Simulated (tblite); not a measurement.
**Geometry relaxation, with input and output: Ge$_{2}$SiH$_{6}$**

System: Ge$_{2}$SiH$_{6}$.
Method: GFN2-xTB geometry optimisation, gas phase (tblite 0.8.0).

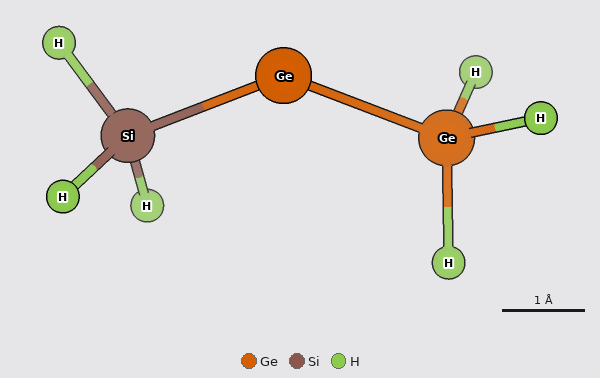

**Figure 1.** The starting structure (ball-and-stick view, seen at a tilt). Sticks mark near contacts. Bond lengths as drawn: Ge–Ge 2.36 Å, Ge–H 1.55 to 1.56 Å, Ge–Si 2.28 Å and H–Si 1.46 to 1.48 Å.

## Input
```
{"job": {"kind": "relax", "xc": "GFN2-xTB", "basis": "xTB"}, "charge": 0, "multiplicity": 1}
Ge     0.048850     1.136150    -0.502140
Si    -1.957810     0.195983     0.045438
Ge     1.942921    -0.166368     0.045833
H     -1.839674    -1.142928     0.662693
H     -2.670417     1.069422     0.969691
H     -2.821663     0.130554    -1.139386
H      3.194386     0.768646    -0.006757
H      2.190005    -1.290346    -0.992800
H      1.925053    -0.732921     1.497883
```

The first line tells a small driver script what to run in tblite; the rest is the geometry in Å.

Launch command:
```bash
OMP_NUM_THREADS=1 python <driver script> task.json out
```

## Log
```
step      E/eV     max force
  0    -234.11952    2.302
  1    -234.22874    1.769
  2    -234.40098    0.800
  3    -234.45535    0.861
  4    -234.51452    0.788
  5    -234.54334    0.458
  6    -234.56139    0.453
  7    -234.57068    0.360
  8    -234.57721    0.216
  9    -234.58027    0.134
 10    -234.58163    0.089
 11    -234.58241    0.068
 12    -234.58328    0.095
 13    -234.58465    0.126
 14    -234.58654    0.170
 15    -234.58842    0.159
 16    -234.58981    0.084
 17    -234.59091    0.093
 18    -234.59226    0.128
 19    -234.59474    0.193
 20    -234.59873    0.260
 21    -234.60347    0.286
 22    -234.60792    0.235
 23    -234.61136    0.166
 24    -234.61360    0.153
 25    -234.61594    0.167
 26    -234.61786    0.121
 27    -234.61867    0.061
 28    -234.61897    0.045
 29    -234.61922    0.049
 30    -234.61961    0.074
 31    -234.62029    0.124
 32    -234.62127    0.149
 33    -234.62210    0.110
 34    -234.62246    0.041
 35    -234.62257    0.028
 36    -234.62265    0.029
 37    -234.62278    0.048
 38    -234.62293    0.051
 39    -234.62304    0.029
 40    -234.62307    0.013
 41    -234.62309    0.012
 42    -234.62311    0.016
 43    -234.62315    0.028
 44    -234.62324    0.037
 45    -234.62334    0.033
 46    -234.62341    0.019
 47    -234.62343    0.007
```

## Trajectory as extended XYZ (Å, eV, eV/Å), 24 of the 25 frames kept, from step=0 to step=47
```
9
Properties=species:S:1:pos:R:3:forces:R:3 step=0 energy=-234.11952
Ge    0.0489    1.1361   -0.5021    0.4960   1.9940  -1.0370
Si   -1.9578    0.1960    0.0454   -0.5370  -1.1470   0.4640
Ge    1.9429   -0.1664    0.0458    0.1620  -0.4020   0.3900
H    -1.8397   -1.1429    0.6627   -0.3870   0.0370  -0.0290
H    -2.6704    1.0694    0.9697   -0.0860   0.1020   0.1900
H    -2.8217    0.1306   -1.1394    0.0100  -0.0950  -0.0340
H     3.1944    0.7686   -0.0068   -0.3400  -0.5710   0.0430
H     2.1900   -1.2903   -0.9928    0.2670   0.1920   0.5320
H     1.9251   -0.7329    1.4979    0.4150  -0.1100  -0.5200
9
Properties=species:S:1:pos:R:3:forces:R:3 step=2 energy=-234.40098
Ge    0.0694    1.2541   -0.5636   -0.1630   0.5180  -0.2870
Si   -1.9776    0.1461    0.0664    0.3340   0.6870  -0.2340
Ge    1.9452   -0.1835    0.0658   -0.4920   0.4030  -0.1970
H    -1.8643   -1.1522    0.6660   -0.2100  -0.6070   0.2630
H    -2.6752    1.0729    0.9808    0.0070  -0.1540   0.0330
H    -2.8218    0.1228   -1.1409   -0.0120  -0.1630   0.0600
H     3.1742    0.7300   -0.0032   -0.0240  -0.4100   0.0780
H     2.2086   -1.2794   -0.9572    0.2380  -0.0100   0.3610
H     1.9532   -0.7426    1.4664    0.3210  -0.2650  -0.0770
9
Properties=species:S:1:pos:R:3:forces:R:3 step=4 energy=-234.51452
Ge    0.0740    1.3621   -0.6211   -0.2830  -0.1810   0.0690
Si   -1.9697    0.1486    0.0686    0.4870   0.3670  -0.1280
Ge    1.9135   -0.1682    0.0656   -0.5930   0.4630  -0.2330
H    -1.8941   -1.1876    0.6807   -0.1130   0.0840  -0.0510
H    -2.6782    1.0655    0.9905    0.0200  -0.1700   0.0050
H    -2.8226    0.1072   -1.1379    0.0080  -0.1420   0.0980
H     3.1617    0.6803    0.0041    0.2150  -0.1310   0.0600
H     2.2354   -1.2737   -0.9119    0.1170  -0.0910   0.1600
H     1.9914   -0.7660    1.4418    0.1420  -0.2000   0.0200
9
Properties=species:S:1:pos:R:3:forces:R:3 step=6 energy=-234.56139
Ge    0.0604    1.3988   -0.6422   -0.2390  -0.1420   0.0520
Si   -1.9417    0.1667    0.0633    0.1570  -0.0880   0.0110
Ge    1.8699   -0.1385    0.0546   -0.0530   0.0350   0.0450
H    -1.9127   -1.1947    0.6826   -0.0110   0.4100  -0.1940
H    -2.6779    1.0527    0.9949    0.0550  -0.1150  -0.0080
H    -2.8214    0.0927   -1.1303    0.0860  -0.0830   0.1250
H     3.1680    0.6519    0.0105    0.0840  -0.0370   0.0280
H     2.2525   -1.2754   -0.8833   -0.0430   0.0260   0.1070
H     2.0147   -0.7860    1.4303   -0.0360  -0.0050  -0.1670
9
Properties=species:S:1:pos:R:3:forces:R:3 step=8 energy=-234.57721
Ge    0.0411    1.3880   -0.6385   -0.0610   0.0670  -0.0580
Si   -1.9246    0.1720    0.0603   -0.0930  -0.0480   0.0190
Ge    1.8570   -0.1275    0.0525    0.1870  -0.0760   0.0770
H    -1.9152   -1.1724    0.6718    0.0310   0.1320  -0.0670
H    -2.6737    1.0422    0.9943    0.0620  -0.0610   0.0020
H    -2.8158    0.0848   -1.1208    0.0780  -0.0530   0.0640
H     3.1760    0.6465    0.0134   -0.0440  -0.0460   0.0170
H     2.2518   -1.2752   -0.8733   -0.0860   0.0630   0.0840
H     2.0150   -0.7903    1.4207   -0.0730   0.0200  -0.1380
9
Properties=species:S:1:pos:R:3:forces:R:3 step=10 energy=-234.58163
Ge    0.0333    1.3924   -0.6426    0.0260   0.0240  -0.0360
Si   -1.9234    0.1717    0.0605   -0.0300   0.0810  -0.0220
Ge    1.8604   -0.1267    0.0553    0.0490   0.0380  -0.0120
H    -1.9154   -1.1617    0.6663    0.0470  -0.0620   0.0230
H    -2.6698    1.0362    0.9951    0.0230  -0.0120   0.0400
H    -2.8108    0.0792   -1.1154    0.0130  -0.0470  -0.0180
H     3.1761    0.6409    0.0154    0.0060  -0.0130   0.0180
H     2.2483   -1.2721   -0.8648   -0.0700   0.0100   0.0230
H     2.0129   -0.7917    1.4107   -0.0650  -0.0190  -0.0170
9
Properties=species:S:1:pos:R:3:forces:R:3 step=12 energy=-234.58328
Ge    0.0326    1.3984   -0.6481    0.0420  -0.0130  -0.0150
Si   -1.9246    0.1756    0.0596    0.0460  -0.0090   0.0050
Ge    1.8637   -0.1234    0.0556   -0.0640   0.0660  -0.0230
H    -1.9128   -1.1617    0.6657    0.0540  -0.0050   0.0000
H    -2.6671    1.0333    0.9987   -0.0090   0.0210   0.0590
H    -2.8082    0.0735   -1.1148   -0.0200  -0.0360  -0.0480
H     3.1768    0.6369    0.0176    0.0660   0.0170   0.0170
H     2.2428   -1.2702   -0.8591   -0.0530  -0.0200  -0.0210
H     2.0084   -0.7942    1.4053   -0.0610  -0.0210   0.0260
9
Properties=species:S:1:pos:R:3:forces:R:3 step=14 energy=-234.58654
Ge    0.0344    1.4038   -0.6586    0.0330   0.0090  -0.0210
Si   -1.9231    0.1841    0.0577    0.0710  -0.1480   0.0430
Ge    1.8668   -0.1105    0.0544   -0.1400   0.0170   0.0170
H    -1.8994   -1.1599    0.6635    0.0590   0.0820  -0.0320
H    -2.6613    1.0288    1.0117   -0.0210   0.0280   0.0270
H    -2.8038    0.0578   -1.1179   -0.0220   0.0020  -0.0200
H     3.1857    0.6323    0.0238    0.0960   0.0210   0.0160
H     2.2230   -1.2681   -0.8512   -0.0260  -0.0240  -0.0720
H     1.9894   -0.8001    1.3968   -0.0510   0.0130   0.0420
9
Properties=species:S:1:pos:R:3:forces:R:3 step=16 energy=-234.58981
Ge    0.0382    1.4080   -0.6704   -0.0200   0.0490  -0.0350
Si   -1.9187    0.1869    0.0574    0.0280  -0.0770   0.0170
Ge    1.8645   -0.0962    0.0543   -0.0620  -0.0450   0.0360
H    -1.8792   -1.1545    0.6600    0.0590   0.0280  -0.0020
H    -2.6553    1.0252    1.0268    0.0140  -0.0200  -0.0590
H    -2.7998    0.0411   -1.1220    0.0140   0.0360   0.0570
H     3.2009    0.6293    0.0317    0.0130  -0.0390   0.0180
H     2.1979   -1.2668   -0.8484   -0.0110   0.0200  -0.0740
H     1.9633   -0.8048    1.3910   -0.0350   0.0470   0.0410
9
Properties=species:S:1:pos:R:3:forces:R:3 step=18 energy=-234.59226
Ge    0.0397    1.4140   -0.6795   -0.0550   0.0300  -0.0200
Si   -1.9138    0.1827    0.0585    0.0220   0.0930  -0.0380
Ge    1.8580   -0.0917    0.0566    0.0470  -0.0260  -0.0060
H    -1.8630   -1.1512    0.6588    0.0590  -0.0850   0.0490
H    -2.6515    1.0223    1.0304    0.0350  -0.0500  -0.0880
H    -2.7972    0.0354   -1.1205    0.0220   0.0320   0.0750
H     3.2099    0.6248    0.0374   -0.0860  -0.0910   0.0210
H     2.1834   -1.2646   -0.8537   -0.0180   0.0560  -0.0330
H     1.9463   -0.8035    1.3924   -0.0270   0.0400   0.0400
9
Properties=species:S:1:pos:R:3:forces:R:3 step=20 energy=-234.59873
Ge    0.0374    1.4381   -0.7102   -0.0410  -0.0510   0.0360
Si   -1.8943    0.1787    0.0582    0.0760   0.2100  -0.0760
Ge    1.8416   -0.0794    0.0623    0.1460   0.0440  -0.0850
H    -1.8101   -1.1483    0.6595    0.0620  -0.1530   0.0760
H    -2.6364    1.0080    1.0327    0.0250  -0.0350  -0.0590
H    -2.7874    0.0204   -1.1077   -0.0130   0.0100   0.0300
H     3.2271    0.5992    0.0570   -0.2170  -0.1420   0.0220
H     2.1395   -1.2519   -0.8700   -0.0240   0.0940   0.0500
H     1.8943   -0.7966    1.3988   -0.0150   0.0230   0.0050
9
Properties=species:S:1:pos:R:3:forces:R:3 step=22 energy=-234.60792
Ge    0.0297    1.4701   -0.7546    0.0800  -0.0980   0.0790
Si   -1.8580    0.1830    0.0537    0.1030   0.0170  -0.0190
Ge    1.8251   -0.0559    0.0660    0.0420   0.0710  -0.0740
H    -1.7252   -1.1459    0.6615    0.0570  -0.0270   0.0130
H    -2.6109    0.9825    1.0341   -0.0160   0.0400   0.0250
H    -2.7718   -0.0046   -1.0854   -0.0540  -0.0100  -0.0440
H     3.2405    0.5500    0.0890   -0.2080  -0.1090   0.0110
H     2.0694   -1.2257   -0.8878   -0.0030   0.0790   0.0930
H     1.8128   -0.7853    1.4039    0.0000   0.0370  -0.0850
9
Properties=species:S:1:pos:R:3:forces:R:3 step=26 energy=-234.61786
Ge    0.0396    1.4911   -0.7910    0.0350   0.0240   0.0220
Si   -1.8111    0.1841    0.0480   -0.0950  -0.0370   0.0100
Ge    1.8022   -0.0201    0.0636   -0.1040  -0.0460   0.0420
H    -1.6216   -1.1396    0.6613    0.0360   0.0260  -0.0170
H    -2.5817    0.9602    1.0420    0.0550   0.0020  -0.0290
H    -2.7588   -0.0374   -1.0663    0.0410  -0.0010   0.0280
H     3.2308    0.4827    0.1261    0.0230   0.0370  -0.0090
H     1.9908   -1.1868   -0.8888    0.0190  -0.0270   0.0000
H     1.7214   -0.7662    1.3857   -0.0110   0.0230  -0.0480
9
Properties=species:S:1:pos:R:3:forces:R:3 step=28 energy=-234.61897
Ge    0.0442    1.4949   -0.7954   -0.0270   0.0290   0.0200
Si   -1.8077    0.1810    0.0478   -0.0140   0.0280  -0.0130
Ge    1.7931   -0.0170    0.0653   -0.0080  -0.0190  -0.0080
H    -1.6002   -1.1376    0.6608    0.0260  -0.0070  -0.0020
H    -2.5742    0.9576    1.0418    0.0380   0.0080  -0.0060
H    -2.7551   -0.0423   -1.0624    0.0130  -0.0170   0.0010
H     3.2302    0.4740    0.1319   -0.0290   0.0240  -0.0100
H     1.9775   -1.1816   -0.8912    0.0150  -0.0290   0.0080
H     1.7038   -0.7608    1.3818   -0.0130  -0.0180   0.0110
9
Properties=species:S:1:pos:R:3:forces:R:3 step=30 energy=-234.61961
Ge    0.0433    1.4987   -0.7939   -0.0290   0.0200   0.0220
Si   -1.8092    0.1818    0.0469    0.0730   0.0020  -0.0110
Ge    1.7887   -0.0186    0.0655    0.0250   0.0020  -0.0350
H    -1.5932   -1.1365    0.6597    0.0170   0.0060  -0.0060
H    -2.5685    0.9581    1.0415   -0.0010   0.0310   0.0290
H    -2.7527   -0.0453   -1.0615   -0.0260  -0.0220  -0.0320
H     3.2276    0.4752    0.1319   -0.0570   0.0120  -0.0080
H     1.9767   -1.1838   -0.8901    0.0110  -0.0240   0.0090
H     1.6990   -0.7614    1.3805   -0.0130  -0.0270   0.0320
9
Properties=species:S:1:pos:R:3:forces:R:3 step=32 energy=-234.62127
Ge    0.0387    1.5131   -0.7875    0.0000   0.0110   0.0130
Si   -1.8055    0.1843    0.0425    0.1370  -0.0600   0.0030
Ge    1.7753   -0.0223    0.0624    0.0370   0.0080  -0.0370
H    -1.5679   -1.1327    0.6559   -0.0040   0.0420  -0.0170
H    -2.5501    0.9621    1.0428   -0.0480   0.0390   0.0540
H    -2.7476   -0.0572   -1.0608   -0.0580  -0.0160  -0.0450
H     3.2123    0.4771    0.1322   -0.0520   0.0080   0.0010
H     1.9745   -1.1915   -0.8850    0.0030  -0.0190  -0.0040
H     1.6820   -0.7647    1.3779   -0.0130  -0.0120   0.0320
9
Properties=species:S:1:pos:R:3:forces:R:3 step=34 energy=-234.62246
Ge    0.0361    1.5253   -0.7817    0.0290   0.0110   0.0000
Si   -1.7961    0.1836    0.0389    0.0360  -0.0200   0.0010
Ge    1.7648   -0.0256    0.0583    0.0050  -0.0100  -0.0100
H    -1.5446   -1.1290    0.6530   -0.0130   0.0230  -0.0050
H    -2.5367    0.9666    1.0447   -0.0240  -0.0110   0.0080
H    -2.7459   -0.0667   -1.0609   -0.0170  -0.0030   0.0080
H     3.1966    0.4777    0.1331   -0.0030   0.0150   0.0090
H     1.9717   -1.1978   -0.8829   -0.0020  -0.0170  -0.0090
H     1.6657   -0.7660    1.3780   -0.0100   0.0120  -0.0030
9
Properties=species:S:1:pos:R:3:forces:R:3 step=36 energy=-234.62265
Ge    0.0380    1.5255   -0.7818    0.0210   0.0090   0.0020
Si   -1.7938    0.1825    0.0389   -0.0120   0.0240  -0.0060
Ge    1.7654   -0.0263    0.0577   -0.0010  -0.0110  -0.0070
H    -1.5445   -1.1285    0.6533   -0.0070  -0.0020   0.0050
H    -2.5382    0.9661    1.0446   -0.0010  -0.0260  -0.0120
H    -2.7471   -0.0662   -1.0603    0.0040  -0.0020   0.0230
H     3.1962    0.4783    0.1338    0.0030   0.0120   0.0070
H     1.9711   -1.1984   -0.8846    0.0010  -0.0140   0.0000
H     1.6646   -0.7648    1.3789   -0.0070   0.0110  -0.0110
9
Properties=species:S:1:pos:R:3:forces:R:3 step=38 energy=-234.62293
Ge    0.0426    1.5286   -0.7806   -0.0010   0.0020   0.0040
Si   -1.7908    0.1833    0.0379   -0.0290   0.0410  -0.0070
Ge    1.7652   -0.0291    0.0553    0.0020   0.0010  -0.0120
H    -1.5439   -1.1267    0.6533    0.0040  -0.0180   0.0090
H    -2.5394    0.9630    1.0441    0.0080  -0.0200  -0.0140
H    -2.7483   -0.0674   -1.0573    0.0130   0.0010   0.0150
H     3.1942    0.4815    0.1354    0.0000  -0.0020   0.0030
H     1.9710   -1.2025   -0.8858    0.0080  -0.0070   0.0080
H     1.6610   -0.7626    1.3782   -0.0050   0.0030  -0.0070
9
Properties=species:S:1:pos:R:3:forces:R:3 step=40 energy=-234.62307
Ge    0.0444    1.5327   -0.7788   -0.0070   0.0000   0.0020
Si   -1.7893    0.1858    0.0364   -0.0070   0.0040   0.0030
Ge    1.7633   -0.0307    0.0527    0.0040   0.0040  -0.0090
H    -1.5408   -1.1249    0.6527    0.0060  -0.0020   0.0010
H    -2.5374    0.9608    1.0441   -0.0060  -0.0010   0.0030
H    -2.7478   -0.0703   -1.0549    0.0020   0.0040  -0.0030
H     3.1909    0.4835    0.1364    0.0020  -0.0080   0.0000
H     1.9714   -1.2066   -0.8842    0.0120  -0.0040   0.0030
H     1.6569   -0.7621    1.3761   -0.0060   0.0040  -0.0010
9
Properties=species:S:1:pos:R:3:forces:R:3 step=42 energy=-234.62311
Ge    0.0437    1.5336   -0.7783   -0.0040   0.0020   0.0000
Si   -1.7896    0.1866    0.0363    0.0050  -0.0140   0.0070
Ge    1.7629   -0.0304    0.0517    0.0010  -0.0020  -0.0030
H    -1.5394   -1.1246    0.6525    0.0040   0.0070  -0.0030
H    -2.5370    0.9605    1.0445   -0.0120   0.0040   0.0080
H    -2.7473   -0.0709   -1.0549   -0.0030   0.0040  -0.0070
H     3.1904    0.4829    0.1366    0.0070  -0.0040   0.0010
H     1.9724   -1.2075   -0.8831    0.0100  -0.0050  -0.0020
H     1.6557   -0.7620    1.3753   -0.0070   0.0080  -0.0020
9
Properties=species:S:1:pos:R:3:forces:R:3 step=44 energy=-234.62324
Ge    0.0420    1.5360   -0.7768    0.0020   0.0050  -0.0030
Si   -1.7907    0.1880    0.0373    0.0190  -0.0290   0.0110
Ge    1.7630   -0.0305    0.0471   -0.0050  -0.0180   0.0110
H    -1.5360   -1.1234    0.6524   -0.0010   0.0160  -0.0070
H    -2.5395    0.9588    1.0461   -0.0160   0.0080   0.0120
H    -2.7464   -0.0705   -1.0548   -0.0080   0.0030  -0.0100
H     3.1903    0.4807    0.1374    0.0130   0.0050   0.0000
H     1.9780   -1.2117   -0.8811    0.0040  -0.0030  -0.0070
H     1.6509   -0.7593    1.3728   -0.0080   0.0130  -0.0080
9
Properties=species:S:1:pos:R:3:forces:R:3 step=46 energy=-234.62341
Ge    0.0413    1.5388   -0.7743    0.0020   0.0010  -0.0020
Si   -1.7917    0.1891    0.0397    0.0120  -0.0090   0.0060
Ge    1.7646   -0.0328    0.0400   -0.0050  -0.0150   0.0100
H    -1.5321   -1.1214    0.6527   -0.0040   0.0030  -0.0020
H    -2.5461    0.9557    1.0484   -0.0050   0.0040   0.0050
H    -2.7462   -0.0682   -1.0544   -0.0010   0.0000  -0.0050
H     3.1916    0.4787    0.1389    0.0060   0.0060  -0.0020
H     1.9871   -1.2189   -0.8803   -0.0010   0.0020  -0.0030
H     1.6431   -0.7528    1.3697   -0.0040   0.0070  -0.0070
9
Properties=species:S:1:pos:R:3:forces:R:3 step=47 energy=-234.62343
Ge    0.0418    1.5388   -0.7741    0.0000   0.0000  -0.0010
Si   -1.7915    0.1889    0.0400    0.0040   0.0010   0.0020
Ge    1.7649   -0.0335    0.0398   -0.0020  -0.0060   0.0040
H    -1.5321   -1.1213    0.6528   -0.0030  -0.0030   0.0000
H    -2.5470    0.9554    1.0485    0.0000   0.0010   0.0010
H    -2.7464   -0.0678   -1.0543    0.0040   0.0000  -0.0010
H     3.1921    0.4790    0.1390    0.0010   0.0020  -0.0030
H     1.9875   -1.2194   -0.8808    0.0000   0.0020   0.0000
H     1.6424   -0.7519    1.3696   -0.0030   0.0020  -0.0030
```

## Summary

```tsv
quantity	value
outcome	converged
total energy	−234.6234 eV
hardware	1 CPU thread, shared host
wall time	0.61 s
peak memory	0.18 GiB
```

Hardware: one thread of Intel Xeon 6975P-C. The machine was shared with other jobs.
